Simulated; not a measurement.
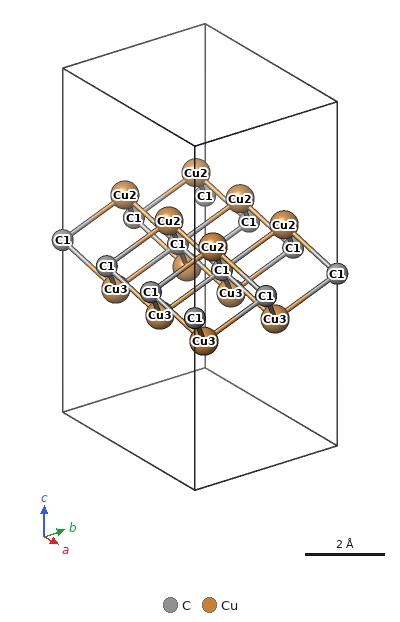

Fig. 1: The structure as given in the input (ball-and-stick view of the 3 × 2 repeat of the cell, with the vacuum cut short, seen slightly off an axis; atoms are numbered from 1 in the order of the input). An atom can appear more than once, as a periodic image.

**Field-gradient calculation, with input and output: Cu$_{2}$C**

- system: Cu$_{2}$C (slab, 3 atoms in the cell)
- method: DFT, PBE, all-electron PAW with datasets made for the crystal, scalar-relativistic, no spin polarisation

It belongs to a series of runs on one base structure; here: crystal datasets. Figures and captions count atoms from 1; the log counts them from 0 in places.

### Input file
```yaml
crystal:
  lattice:
    - [2.9708993918, 0.0, 0.0]
    - [-1.4854496959, 2.5728743454, 0.0]
    - [0.0, 0.0, 18.0569]
  atoms:
    - { symbol: C, position: [0.0, 0.0, 0.5] }
    - { symbol: Cu, position: [0.3333333333, 0.6666666667, 0.5569553313] }
    - { symbol: Cu, position: [0.6666666667, 0.3333333333, 0.4430446687] }
kpoints:
  mp_grid: { grid: [15, 15, 1] }
scf:
  occupations: { method: fermi_dirac, width: 0.02 }
hamiltonian:
  xc: pbe
  pseudopotentials: { kind: all_electron, datasets: crystal }
output:
  forces: true
  stress: true
  eigenvalues: true
  efg: { contact_densities: true }
efield:
  axis: 3
  amplitude: 0
  dipole_correction: true
```

Machine: 1 thread of Intel Xeon (Granite Rapids), 32 GiB of memory available, shared host.

Launch command:
```bash
dft run input.yaml --threads 1 --pin off --max-ram 3584MiB --backend cpu --events-out ev --progress --plain --runs-dir out
```

### Output
```
hamiltonian.pseudopotentials.datasets: crystal makes datasets for this crystal and solves the spheres of its atoms anew in each pass: cutoff 380.0 eV, the density's 1520.0 eV; recipe 440c6de480d2.33, for an error of 0.50 meV an atom under PBE, 1.5 meV for the cell; an energy difference from a run of another recipe may be off by several times the error for the cell, under r2SCAN by more, where some 0.1 meV an atom stays at smaller errors; C in spheres of 0.884 Å, 4 of its electrons in bands; Cu in spheres of 1.111 Å, 11 of its electrons in bands, 8 on its site; only band paths and densities of states list, in semicore columns, the levels of the semicore shells that are solved separately: 3s of Cu, 3p of Cu
band count auto-derived: 19 (N_el = 26.0; filled up to band 13; 17 by the electrons, moments and atoms)
Engine: dft, x86_64-unknown-linux-gnu
Pseudopotentials: kind: all_electron
Pseudopotential: C, paw, valence charge 4, recommended cutoff 380 eV (normal), crystal/all_electron/pbe/scalar/gaussian/C, Koelling and Harmon's equation, gaussian nucleus
Pseudopotential: Cu, paw, valence charge 19, recommended cutoff 380 eV (normal), crystal/all_electron/pbe/scalar/gaussian/Cu, Koelling and Harmon's equation, gaussian nucleus
Functional definition: PBE
  parameter kappa = 0.804
  parameter beta = 0.06672455060314922
  exchange = pbe_x(kappa = kappa, mu = beta*pi^2/3)
  correlation = pbe_c(beta = beta)
Crystal: 3 atoms, lattice volume = 138.022 Å³
Basis set: ecut = 380 eV, 2325 PW (Γ), exchange–correlation on 40×40×240 points (8 copies of the dense FFT grid, shifted against one another)
Bands: 19, of which v1, the nominal top of the filled ones, is band 13 counted from 1 (12 counted from 0)
Symmetry: 6 space group operations
k-points: 27 of 225 (time reversal used)
Non-local potential: C, projectors of the file, l = 0: 1, l = 1: 1
Non-local potential: Cu, projectors of the file, l = 0: 1, l = 1: 1, l = 2: 2
PAW form: soft (Blöchl's): semilocal exchange-correlation on the pseudo side does not see the compensation charge
PAW one-centre angular grid: C, 110 points (default); XC on its mesh's 1929 points in the sphere
PAW one-centre angular grid: Cu, 590 points (default); XC on its mesh's 1855 points in the sphere
Initial density: superposition of atomic densities (neutral atoms: chi_scale 0, normalization atom)
Initial wavefunctions: pseudopotential atomic-orbital guess
Functional: x = pbe(κ = 0.804, μ = 0.2195149727645171), c = pbe(β = 0.06672455060314922)
iter 1 solved again at ethr=1.00e-1 eV; its pass at ethr=1.00e-1 eV (dr2=2.72e1 eV) is discarded
SCF iter   1: F=—  HF=-91106.680557 eV  |F-HF|=—  |Δ(HF+E_count)|=         —  Δρ=1.38e-1  dr2=2.80e1  ethr=1.00e-1  p=0.000 e·Å  D=1.41e-13 V/Å  ΔV_dip=-0.00 eV  dr2_dipole=3.84e-12  V_vac-E_F(+/−)=4.31/4.31 eV  ⟨swp⟩=2.0  Hψ=3013  notcnv=0
efield: sawtooth ramp at fractional position 0.9500 (placed from the atoms, in the widest stretch of the axis that holds none; the zero of the levels goes with the place), width 0.1000; the density the first Hamiltonian is built on has a dipole p = 0.000 e·Å; the dipole correction subtracts the counter field D = 1.41e-13 V/Å, which shifts the + side's vacuum level by -0.00 eV against the − side's; the planar-averaged density in the ramp window peaks in size at 2.9e-7 e/Å³
preconditioner: auto → LDOS  [metal: Δε(μ)=0.017 eV  Ē_g=8.210 eV  σ=0.020 eV  W_gap=0.21  n_scr=10 (ndim 8)  ℏωp=16.1 eV  f_vac=0.674  D(μ)=3.71/eV (n_scr^D=12)  β→1.0]
SCF iter   2: F=—  HF=-91103.203725 eV  |F-HF|=—  |Δ(HF+E_count)|=    3.48e0  Δρ=7.51e-2  dr2=8.56e0  ethr=1.00e-1  p=0.000 e·Å  D=9.72e-5 V/Å  ΔV_dip=-0.00 eV  dr2_dipole=8.82e-8  V_vac-E_F(+/−)=3.78/3.78 eV  ⟨swp⟩=3.0  Hψ=1060  notcnv=0  defer=9
iter 3 solved again at ethr=1.05e-3 eV; its pass at ethr=3.29e-2 eV (dr2=2.72e-1 eV) is discarded
SCF iter   3: F=—  HF=-91101.641492 eV  |F-HF|=—  |Δ(HF+E_count)|=    1.56e0  Δρ=1.79e-2  dr2=2.61e-1  ethr=1.05e-3  p=0.000 e·Å  D=7.17e-5 V/Å  ΔV_dip=-0.00 eV  dr2_dipole=4.24e-8  V_vac-E_F(+/−)=4.29/4.29 eV  ⟨swp⟩=3.9  Hψ=2384  notcnv=0  defer=10
SCF iter   4: F=—  HF=-91101.746387 eV  |F-HF|=—  |Δ(HF+E_count)|=   1.05e-1  Δρ=1.75e-2  dr2=6.94e-1  ethr=1.01e-3  p=0.000 e·Å  D=4.22e-5 V/Å  ΔV_dip=-0.00 eV  dr2_dipole=3.02e-8  V_vac-E_F(+/−)=3.48/3.48 eV  ⟨swp⟩=4.7  Hψ=1640  notcnv=0  defer=6
SCF iter   5: F=—  HF=-91101.607247 eV  |F-HF|=—  |Δ(HF+E_count)|=   1.39e-1  Δρ=1.81e-3  dr2=3.06e-3  ethr=1.01e-3  p=-0.000 e·Å  D=-1.59e-6 V/Å  ΔV_dip=0.00 eV  dr2_dipole=1.53e-9  V_vac-E_F(+/−)=4.21/4.21 eV  ⟨swp⟩=4.6  Hψ=1462  notcnv=0  defer=9
SCF iter   6: F=—  HF=-91101.610910 eV  |F-HF|=—  |Δ(HF+E_count)|=   3.66e-3  Δρ=5.23e-4  dr2=3.50e-4  ethr=1.18e-5  p=0.000 e·Å  D=1.30e-7 V/Å  ΔV_dip=-0.00 eV  dr2_dipole=1.18e-14  V_vac-E_F(+/−)=4.20/4.20 eV  ⟨swp⟩=4.4  Hψ=1675  notcnv=0  defer=21
SCF iter   7: F=—  HF=-91101.610994 eV  |F-HF|=—  |Δ(HF+E_count)|=   8.36e-5  Δρ=2.32e-4  dr2=4.99e-5  ethr=1.35e-6  p=-0.000 e·Å  D=-1.41e-6 V/Å  ΔV_dip=0.00 eV  dr2_dipole=1.54e-9  V_vac-E_F(+/−)=4.20/4.20 eV  ⟨swp⟩=3.8  Hψ=1466  notcnv=0  defer=17
SCF iter   8: F=—  HF=-91101.611006 eV  |F-HF|=—  |Δ(HF+E_count)|=   1.20e-5  Δρ=9.31e-5  dr2=1.06e-5  ethr=1.92e-7  p=0.000 e·Å  D=2.40e-6 V/Å  ΔV_dip=-0.00 eV  dr2_dipole=5.56e-9  V_vac-E_F(+/−)=4.20/4.20 eV  ⟨swp⟩=3.5  Hψ=1255  notcnv=0  defer=6
SCF iter   9: F=—  HF=-91101.611008 eV  |F-HF|=—  |Δ(HF+E_count)|=   2.34e-6  Δρ=5.50e-5  dr2=4.28e-6  ethr=4.09e-8  p=-0.000 e·Å  D=-7.79e-6 V/Å  ΔV_dip=0.00 eV  dr2_dipole=7.97e-8  V_vac-E_F(+/−)=4.20/4.20 eV  ⟨swp⟩=2.3  Hψ=889  notcnv=0  defer=3
SCF iter  10: F=—  HF=-91101.611010 eV  |F-HF|=—  |Δ(HF+E_count)|=   2.03e-6  Δρ=3.71e-5  dr2=2.12e-6  ethr=1.65e-8  p=0.000 e·Å  D=6.41e-6 V/Å  ΔV_dip=-0.00 eV  dr2_dipole=4.49e-8  V_vac-E_F(+/−)=4.19/4.19 eV  ⟨swp⟩=3.1  Hψ=1100  notcnv=0  defer=2
SCF iter  11: F=—  HF=-91101.611011 eV  |F-HF|=—  |Δ(HF+E_count)|=   2.71e-7  Δρ=1.93e-5  dr2=6.13e-7  ethr=8.14e-9  p=0.000 e·Å  D=3.23e-6 V/Å  ΔV_dip=-0.00 eV  dr2_dipole=1.13e-8  V_vac-E_F(+/−)=4.19/4.19 eV  ⟨swp⟩=2.1  Hψ=881  notcnv=0  defer=2
SCF iter  12: F=-91101.611011 eV  HF=-91101.611011 eV  |F-HF|=6.22e-8  |Δ(HF+E_count)|=   1.52e-7  Δρ=7.11e-6  dr2=6.87e-8  ethr=2.36e-9  p=0.000 e·Å  D=2.87e-7 V/Å  ΔV_dip=-0.00 eV  dr2_dipole=1.21e-9  V_vac-E_F(+/−)=4.19/4.19 eV  ⟨swp⟩=2.3  Hψ=908  notcnv=0  defer=3
SCF 1 converged in 12 iterations: F = -91101.611008 eV  dr2 = 6.87e-8
  Residual-converged pass: ⟨swp⟩=4.0  Hψ=1351  notcnv=0  max |occ|·‖R‖ = 6.3e-6 eV (tolerance 6.5e-6 eV)  dr2=6.88e-8  dr2_onsite=5.41e-8  max |Δocc| = 1.4e-9
  greatest PAW one-centre occupation: 0.928 electrons in one spin orbital (limit 2), on the Cu atom at site 2 (counted from 0), in its partial waves of l = 2
```

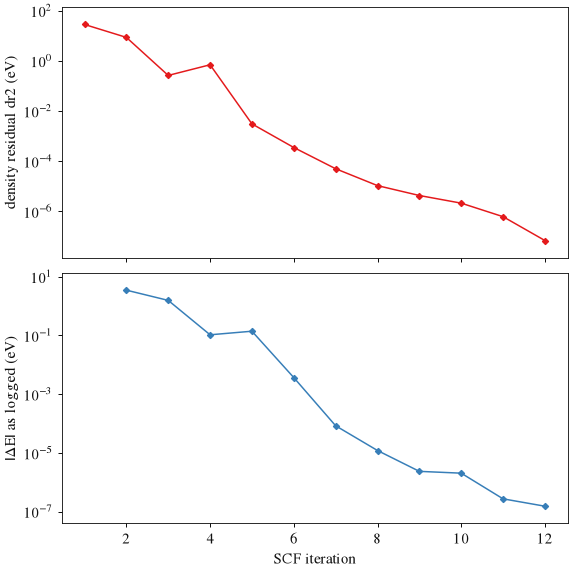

Fig. 2: Convergence of the self-consistent field: density residual dr2 and size of the energy change against the SCF iteration. The residual comes down, with one marked jump up, by a factor of about 2.5, at step 4.

```
SCF converged after 12 iterations
Free energy (F): -91101.611008 eV
Harris-Foulkes:  -91101.611008 eV  (|F-HF|=6.22e-8)
Internal energy: -91101.608971 eV  (E = F + TS)
E sigma→0 (E₀):  -91101.609989 eV
Entropy (-TS):   -0.002036 eV (-0.679 meV/atom)
Past the cutoff: the bands carry plane waves up to 1.75 times it, of which those up to 1.5 times it add -0.000596 eV an atom, each by itself; the spheres take 0.000422 eV an atom off the energy for waves past 1.75 times it
By the cutoff:   a pressure is off by up to 0.006 GPa (1.2 times the spheres' own share and the shells' term, over an atom's volume, and 0.004 GPa: a bound that held against runs at twice the plane waves)
Past the cutoffs: a stress includes 0.0011 GPa for waves and charges beyond them, in addition to the slope of what the spheres take
In the spheres:  the bands' charges fall short by 6.2e-7 e at most (sound up to 1e-3), those of shells solved beside the bands by 1.5e-7 e (sound up to 5e-4)
Fermi energy:    0.265001 eV
Dipole field:    D = 0.000056 V/Å  (p = 0.000043 e·Å, saw-weighted, corrected)
Work function:   Φ+ = 4.1914 eV   Φ− = 4.1924 eV
Levels:          The Fermi level and band energies are counted from a zero that moves with the ramp; work functions are not
--- Per-component energies (eV) ---
  E_band       = -101.652864
  E_kinetic    = 343.201669
  E_local      = -46766.076785  (includes V_loc(G=0)·N_el)
  E_nonlocal   = 364.178394
  E_hartree    = 23013.167043
  E_xc         = -141.766084
  E_vxc        = -171.860429  (∫ρ·V_xc dr)
  E_paw        = -94801.523276  (= ΣΔE_a)
  E_vpaw       = -12623.287977  (= ΣTr[D̂ρ^β])
  E_efield     = 0.000000  (sawtooth field / dipole correction)
  E_vefield    = 0.000000  (∫n·V_field dr)
  E_ewald      = 14161.312695
  E_smearing   = -0.002036  (= −TS)
  E_closure    = 12725.897373  (closes the sum)
  Σ components = -91101.611008   (vs F -91101.611008, Δ=0.00e0)
  The terms above E_closure are by the made datasets' own strengths, without shells solved beside the bands.
--- Forces (eV/Å), atoms counted from 1 ---
  atom   1  C      0.00000000     0.00000000     0.00021589
  atom   2  Cu     0.00000000     0.00000000     0.00409516
  atom   3  Cu    -0.00000000    -0.00000000    -0.00445973
  max |Σ_I F_I| component: 1.49e-4 eV/Å
--- Stress (GPa, compression-positive) ---
        0.009705      -0.000000       0.000000
       -0.000000       0.009705       0.000000
        0.000000      -0.000000       0.010555
  P = ⅓ Tr σ = 0.0100 GPa (0.100 kbar)
  It holds what live shells' own plane waves past their cutoff add
--- PAW observables at the nuclei: V_zz in 10²¹ V/m², potentials from the cell's mean, atoms counted from 1 ---
  atom   1  C  V_zz =    -2.330713   η = 0.0000   by run symmetry: allowed
            electrostatic potential = -405.332527 V   contact ρ = 870.398659 e/Å³
  atom   2  Cu V_zz =    +4.006031   η = 0.0000   by run symmetry: allowed
            electrostatic potential = -3744.705599 V   contact ρ = 147632.153827 e/Å³
  atom   3  Cu V_zz =    +4.005641   η = 0.0000   by run symmetry: allowed
            electrostatic potential = -3744.705120 V   contact ρ = 147632.155232 e/Å³
--- Band table (eV; the first three rows and the last of 27) ---
  k-point 0: bands = ["-13.4001", "-6.5812", "-4.7166", "-4.7166", "-3.3770", "-3.3770", "-3.1519", "-3.0089", "-3.0089", "-2.5636", "-2.5636", "-2.3506", "-0.6934", "2.4181", "2.9095", "2.9095", "4.1481"]
  k-point 1: bands = ["-13.3288", "-6.4988", "-4.7987", "-4.7119", "-3.4113", "-3.3582", "-3.1540", "-3.0424", "-3.0054", "-2.5863", "-2.5563", "-2.3027", "-0.5411", "2.4860", "2.6709", "2.8338", "4.2506"]
  k-point 2: bands = ["-13.1192", "-6.2607", "-5.0287", "-4.7026", "-3.4986", "-3.3056", "-3.1598", "-3.1223", "-2.9838", "-2.6325", "-2.5390", "-2.1805", "-0.1184", "2.0287", "2.6231", "2.7150", "4.5560"]
  k-point 26: bands = ["-10.7604", "-6.0506", "-6.0505", "-4.5119", "-3.4003", "-3.3598", "-3.3596", "-2.7939", "-2.6394", "-2.6393", "-1.5213", "-1.5211", "-1.3692", "0.2859", "4.5115", "4.5115", "7.2275"]
```

### Results in brief

```json
{"quantity": "outcome", "value": "converged"}
{"quantity": "electrons in bands (core shells apart)", "value": "26"}
{"quantity": "free energy", "value": "−91101.6110 eV"}
{"quantity": "Fermi energy", "value": "0.265 eV"}
{"quantity": "field gradient V_zz (10²¹ V/m²)", "value": "C −2.33, Cu 4.01, Cu 4.01"}
{"quantity": "largest force (length of the vector)", "value": "0.004 eV/Å"}
{"quantity": "wall time", "value": "22 s"}
{"quantity": "peak memory", "value": "0.94 GiB"}
```
